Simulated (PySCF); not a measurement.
# PmN (quintet): what the fields show

```yaml
atoms:
  - { symbol: Pm, position_ang: [0.0000, 0.0000, -0.1524] }
  - { symbol: N, position_ang: [0.0000, 0.0000, 1.5776] }
```

Theory: PBE0/x2c-SVPall, spin-free X2C-1e, Gaussian nucleus, at a bond length of 1.730 Å (PySCF 2.14.0).

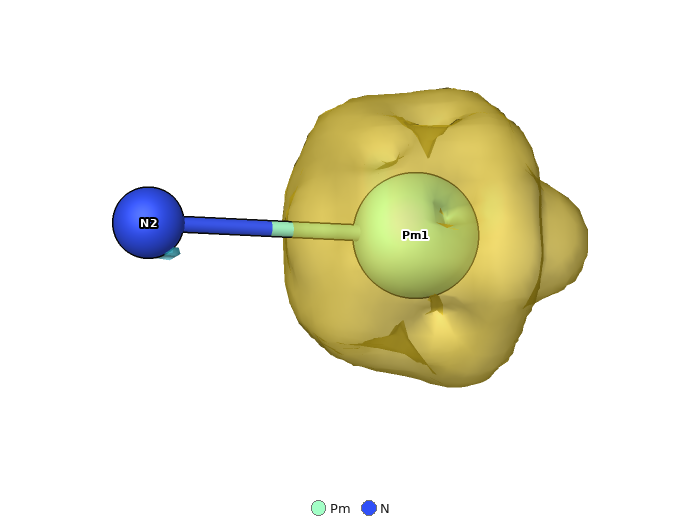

Figure 1. Isosurfaces of the spin density (α minus β) at +0.2 (yellow) and −0.2 e/Å³ (cyan), seen from one side.

Q: Which atoms carry the spin?

A: The unpaired spin (4 electrons) lies mostly on Pm1 (about 4.2), in electrons by Hirshfeld's partition, with opposite, polarisation-induced spin on N2.

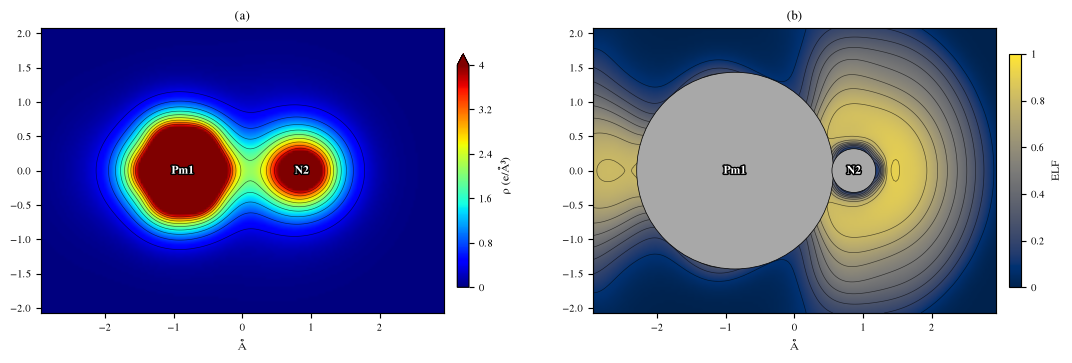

Figure 2. (a) electron density; (b) electron localisation function on a plane that holds the molecular axis. Grey discs cover the atomic cores in the ELF map.

Q: Read the bonding off the picture.

A: The plane passes through Pm and N nuclei. Pm–N (1.73 Å): ρ is about 2.3 e/Å³ halfway; the ELF peaks at about 0.80 in the valence shell of N, 0.6 Å from its nucleus, and is about 0.65 at the midpoint.

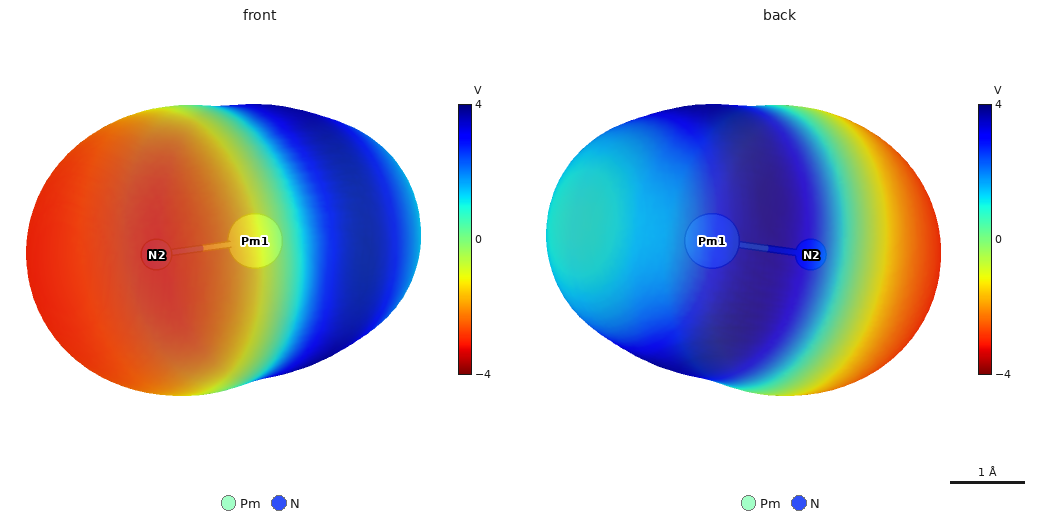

Figure 3. The electrostatic potential painted on the density surface at 0.002 e/bohr³, seen from the front and from behind; the colour scale runs from red (negative) to blue (positive).

Q: Describe the electrostatic potential map.

A: The most negative region (about −3.1 V, or −71 kcal/mol for a unit charge) lies over N2, the most positive (about +3.7 V, or +85 kcal/mol for a unit charge) over Pm1. N2 is a likely acceptor of a hydrogen bond.
